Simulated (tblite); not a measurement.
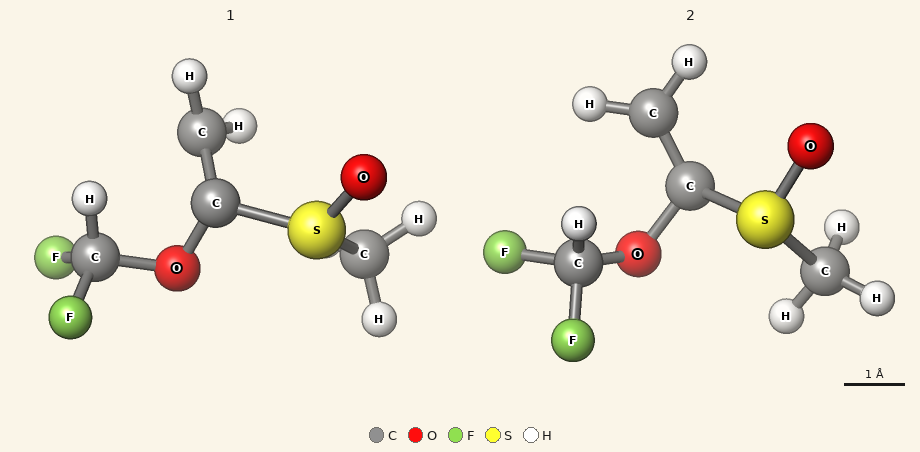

Two geometries of C4H6F2O2S (charge −1, multiplicity 2), drawn at one scale. One is the start of a relaxation, the other its converged end. The picture is a ball-and-stick view, seen face on.

Theory: tblite, GFN2-xTB geometry optimisation, gas phase. 

> Which of the two is the end point?

Structure 2 is the relaxed one. After 198 geometry steps the energy has fallen by 2.505 eV. The largest move after the best rigid fit is that of an H atom, 2.02 Å. Largest moves by element: H 2.02 Å, C 1.05 Å, F 0.93 Å, O 0.78 Å, S 0.26 Å. Near-neighbour distances that change, for instance: C–S 1.778 → 1.900 Å, C–S 1.777 → 1.874 Å, C–C 1.472 → 1.376 Å, C–O 1.401 → 1.308 Å. Among the angles between lasting bonds that change: C–S–C 110.5° → 90.4°, C–S–O 116.7° → 104.7°, F–C–F 113.1° → 101.9°. Cost: 1.2 s on 1 thread of Arm Neoverse V2, on a shared host.
